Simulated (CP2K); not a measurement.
**SVWN5/6-31G(d) (spherical functions) run of CH3F3Si (methyltrifluorosilane)**

What is the vertical ionisation energy of CH3F3Si (methyltrifluorosilane) at SVWN5/6-31G* (spherical functions)? 

Program for the calculation: CP2K 2026.2.

4 further runs of the same task are left out: 3 that didn't finish, 1 set aside as unsound or not needed.

### Step 1. The molecule

CH3F3Si: 8 atoms, total charge 0, spin state singlet. As SMILES, `C[Si](F)(F)F`. The shape is that of a PBE0-D4/def2-TZVP optimisation.

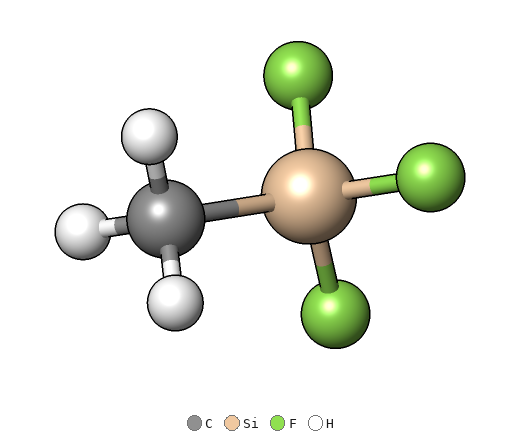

The structure, seen from a chosen angle (carbon grey, silicon light orange, fluorine green, hydrogen white).

### Step 2. A single-point energy at SVWN5/6-31G(d) (spherical functions)

gas.inp reads:

```
&GLOBAL
   PROJECT_NAME gas
   RUN_TYPE ENERGY
   PRINT_LEVEL MEDIUM
&END GLOBAL

&FORCE_EVAL
   METHOD Quickstep
   &DFT
      BASIS_SET_FILE_NAME ./6_31gs.basis
      POTENTIAL_FILE_NAME POTENTIAL
      CHARGE 0
      MULTIPLICITY 1
      &QS
         METHOD GAPW
         EPS_DEFAULT 1.0E-10
      &END QS
      &MGRID
         CUTOFF 280
         REL_CUTOFF 50
         NGRIDS 4
      &END MGRID
      &POISSON
         PERIODIC NONE
         POISSON_SOLVER MULTIPOLE
      &END POISSON
      # SCF settings
      &SCF
         SCF_GUESS ATOMIC
         EPS_SCF 1.0E-07
         MAX_SCF 40
         &OT ON
            MINIMIZER CG
            PRECONDITIONER FULL_SINGLE_INVERSE
         &END OT
         &OUTER_SCF
            EPS_SCF 1.0E-07
            MAX_SCF 10
         &END OUTER_SCF
      &END SCF
      # exchange and correlation
      &XC
         &XC_FUNCTIONAL
            &LDA_X
            &END LDA_X
            &LDA_C_VWN
            &END LDA_C_VWN
         &END XC_FUNCTIONAL
      &END XC
      # extra output
      &PRINT
         &MOMENTS
            PERIODIC F
            REFERENCE COM
            MAX_MOMENT 1
         &END MOMENTS
         &MO_CUBES
            NLUMO 3
            NHOMO -1
            WRITE_CUBE F
         &END MO_CUBES
         &LOWDIN ON
         &END LOWDIN
         &HIRSHFELD OFF
         &END HIRSHFELD
         &MO_MOLDEN ON
            NDIGITS 8
            NLUMO 3
         &END MO_MOLDEN
      &END PRINT
   &END DFT
   # structure
   &SUBSYS
      # vacuum box
      &CELL
         ABC [angstrom] 10.6 9.9 10.5
         PERIODIC NONE
      &END CELL
      &COORD
         SCALED T
         C    0.40970755   0.45978788   0.56858571
         Si   0.55198113   0.49253535   0.47521429
         F    0.67184906   0.42296970   0.53574762
         F    0.53939623   0.43753535   0.33464286
         F    0.58133962   0.64854545   0.46555714
         H    0.39113208   0.35145455   0.57387143
         H    0.42055660   0.49843434   0.66535714
         H    0.32815094   0.50891919   0.52514762
      &END COORD
      &KIND C
         BASIS_SET 6-31Gs
         POTENTIAL ALL
         LEBEDEV_GRID 194
         RADIAL_GRID 100
      &END KIND
      &KIND Si
         BASIS_SET 6-31Gs
         POTENTIAL ALL
         LEBEDEV_GRID 194
         RADIAL_GRID 100
      &END KIND
      &KIND F
         BASIS_SET 6-31Gs
         POTENTIAL ALL
         LEBEDEV_GRID 194
         RADIAL_GRID 100
      &END KIND
      &KIND H
         BASIS_SET 6-31Gs
         POTENTIAL ALL
         LEBEDEV_GRID 194
         RADIAL_GRID 100
      &END KIND
   &END SUBSYS
&END FORCE_EVAL
```

The run is started by

```
$ OMP_NUM_THREADS=1 cp2k.psmp -i gas.inp -o gas.out
```

Output:

```text
CP2K| version string:                                       CP2K version 2026.2
[...]
 GLOBAL| Method name                                                        CP2K
[...]
 GLOBAL| Run type                                                         ENERGY
[...]
 DFT| Spin restricted Kohn-Sham (RKS) calculation                            RKS
 DFT| Multiplicity                                                             1
[...]
 DFT| Charge                                                                   0
[...]
 FUNCTIONAL| LDA_X:
[...]
 FUNCTIONAL| LDA_C_VWN:
[...]
 QS| Method:                                                                GAPW
[...]
 QS| Density cutoff [a.u.]:                                                140.0
[...]
 QS| Relative density cutoff [a.u.]:                                        25.0
[...]
                             - Atoms:                                          8
[...]
                             - Spherical basis functions:                     80
[...]
 Number of electrons:                                                         50
[...]
     1 OT CG       0.80E-01    0.4     0.65660280      -602.6217475425 -6.03E+02
[...]
    10 OT CG       0.44E-02    0.4     0.00000008      -625.6770464981  0.00E+00
  *** SCF run converged in    10 steps ***
[...]
  Overlap energy of the core charge distribution:               0.00000269013685
  Self energy of the core charge distribution:               -472.69474479478146
  Core Hamiltonian energy:                                   -181.53549739470049
  Hartree energy:                                             106.77087452910037
  Exchange-correlation energy:                                -18.92257954196997
[...]
                     Mulliken Population Analysis
 #  Atom  Element  Kind  Atomic population                           Net charge
       1     C        1          6.779480                             -0.779480
       2     Si       2         12.973197                              1.026803
       3     F        3          9.309361                             -0.309361
       4     F        3          9.309265                             -0.309265
       5     F        3          9.309083                             -0.309083
       6     H        4          0.773397                              0.226603
       7     H        4          0.773183                              0.226817
       8     H        4          0.773033                              0.226967
 # Total charge                             50.000000                 -0.000000
[...]
  Dipole moment [Debye]
    X= -0.1924174E+01 Y= -0.4127915E+00 Z=  0.1250463E+01  Total=      2.3316306
[...]
 HOMO - LUMO gap [eV] :    9.242445
 ENERGY| Total FORCE_EVAL ( QS ) energy [hartree]           -625.677046498109121
[...]
```

Wall time 96 s (1 thread of Arm Neoverse V2, shared host); peak memory 0.54 GiB.

### Step 3. The doublet cation

molecule.xyz reads:

```xyz
8

C     -0.805300    -0.182700     0.524000
Si     0.702800     0.141500    -0.456400
F      1.973400    -0.547200     0.179200
F      0.569400    -0.403000    -1.932400
F      1.014000     1.686000    -0.557800
H     -1.002200    -1.255200     0.579500
H     -0.690300     0.199900     1.540100
H     -1.669800     0.303700     0.067900
```

qs.inp reads:

```
&GLOBAL
  PROJECT qs
  RUN_TYPE ENERGY
  PRINT_LEVEL MEDIUM
&END

&FORCE_EVAL
  METHOD QS
  &DFT
    BASIS_SET_FILE_NAME ./6_31gs.basis
    POTENTIAL_FILE_NAME POTENTIAL
    CHARGE 1
    MULTIPLICITY 2
    UKS T
    # Quickstep
    &QS
      METHOD GAPW
      EPS_DEFAULT 1.0E-10
    &END
    # real-space grids
    &MGRID
      CUTOFF 280
      REL_CUTOFF 50
      NGRIDS 4
    &END
    # isolated system
    &POISSON
      PERIODIC NONE
      POISSON_SOLVER MULTIPOLE
    &END
    &SCF
      SCF_GUESS ATOMIC
      EPS_SCF 1.0E-06
      MAX_SCF 40
      &OT
        MINIMIZER CG
        PRECONDITIONER FULL_SINGLE_INVERSE
        LINESEARCH 3PNT
      &END
      &OUTER_SCF
        EPS_SCF 1.0E-06
        MAX_SCF 10
      &END
    &END
    # functional
    &XC
      &XC_FUNCTIONAL
        &LDA_X
        &END
        &LDA_C_VWN
        &END
      &END
    &END
    # extra output
    &PRINT
      &MOMENTS
        PERIODIC F
        REFERENCE COM
        MAX_MOMENT 1
      &END
      &MO_CUBES
        NLUMO 3
        NHOMO -1
        WRITE_CUBE F
      &END
      &LOWDIN ON
      &END
      &HIRSHFELD OFF
      &END
    &END
  &END
  # atoms, cell and kinds
  &SUBSYS
    # vacuum box
    &CELL
      ABC 10.6 9.9 10.5
      PERIODIC NONE
    &END
    &TOPOLOGY
      COORD_FILE_NAME molecule.xyz
      COORD_FILE_FORMAT XYZ
      &CENTER_COORDINATES
      &END
    &END
    &KIND C
      BASIS_SET 6-31Gs
      POTENTIAL ALL
      LEBEDEV_GRID 194
      RADIAL_GRID 100
    &END
    &KIND Si
      BASIS_SET 6-31Gs
      POTENTIAL ALL
      LEBEDEV_GRID 194
      RADIAL_GRID 100
    &END
    &KIND F
      BASIS_SET 6-31Gs
      POTENTIAL ALL
      LEBEDEV_GRID 194
      RADIAL_GRID 100
    &END
    &KIND H
      BASIS_SET 6-31Gs
      POTENTIAL ALL
      LEBEDEV_GRID 194
      RADIAL_GRID 100
    &END
  &END
&END
```

The run is started by

```
$ OMP_NUM_THREADS=1 cp2k.psmp -i qs.inp > qs.out 2>&1
```

Output (excerpt; [...] marks lines left out):

```text
CP2K| version string:                                       CP2K version 2026.2
[...]
 GLOBAL| Method name                                                        CP2K
[...]
 GLOBAL| Run type                                                         ENERGY
[...]
 DFT| Spin unrestricted (spin-polarized) Kohn-Sham calculation               UKS
 DFT| Multiplicity                                                             2
[...]
 DFT| Charge                                                                   1
[...]
 FUNCTIONAL| LDA_X:
[...]
 FUNCTIONAL| LDA_C_VWN:
[...]
 QS| Method:                                                                GAPW
[...]
 QS| Density cutoff [a.u.]:                                                140.0
[...]
 QS| Relative density cutoff [a.u.]:                                        25.0
[...]
                             - Atoms:                                          8
[...]
                             - Spherical basis functions:                     80
[...]
 Number of electrons:                                                         25
[...]
     1 OT CG       0.64E-01    0.7     0.33450664      -601.8100596212 -6.02E+02
[...]
     8 OT CG       0.82E-03    0.7     0.00000085      -625.2217978343 -1.34E-11
  *** SCF run converged in     8 steps ***
[...]
  Overlap energy of the core charge distribution:               0.00000269013624
  Self energy of the core charge distribution:               -472.69474479478146
  Core Hamiltonian energy:                                   -182.04952061721553
  Hartree energy:                                             107.45997360606441
  Exchange-correlation energy:                                -18.54075534048548
[...]
                     Mulliken Population Analysis
 #  Atom  Element  Kind  Atomic population (alpha,beta) Net charge  Spin moment
       1     C        1         3.585584     3.135883    -0.721467     0.449701
       2     Si       2         6.473338     6.355212     1.171450     0.118125
       3     F        3         4.657538     4.515620    -0.173159     0.141918
       4     F        3         4.657650     4.515052    -0.172702     0.142598
       5     F        3         4.657617     4.514908    -0.172525     0.142709
[...]
  Dipole moment [Debye]
    X= -0.4767058E+01 Y= -0.1023012E+01 Z=  0.3097502E+01  Total=      5.7763233
[...]
 HOMO - LUMO gap [eV] :    0.183981
 ENERGY| Total FORCE_EVAL ( QS ) energy [hartree]           -625.221797834326480
[...]
```

It took 11 min on 1 thread of Arm Neoverse V2, shared host; peak memory 0.58 GiB.

### Step 4. Results

At SVWN5/6-31G* (spherical functions):

| quantity | value |
| --- | --- |
| singlet CH3F3Si: total energy | -625.67705 Eh |
| singlet CH3F3Si: dipole moment | 2.33 D |
| singlet CH3F3Si: HOMO energy | -8.67 eV |
| singlet CH3F3Si: LUMO energy | 0.57 eV |
| singlet CH3F3Si: HOMO–LUMO gap | 9.24 eV |
| doublet cation: total energy | -625.22180 Eh |
| doublet cation: HOMO energy (highest over α and β) | -16.23 eV |
| doublet cation: LUMO energy (lowest over α and β) | -16.05 eV |
| doublet cation: ⟨S²⟩ | 0.751 |
| vertical ionisation energy (to the doublet cation) | 12.388 eV |

In words: Removing an electron at fixed nuclei costs 12.39 eV (286 kcal/mol). The negative HOMO energy of the first species, 8.67 eV, lies 3.71 eV below that difference.
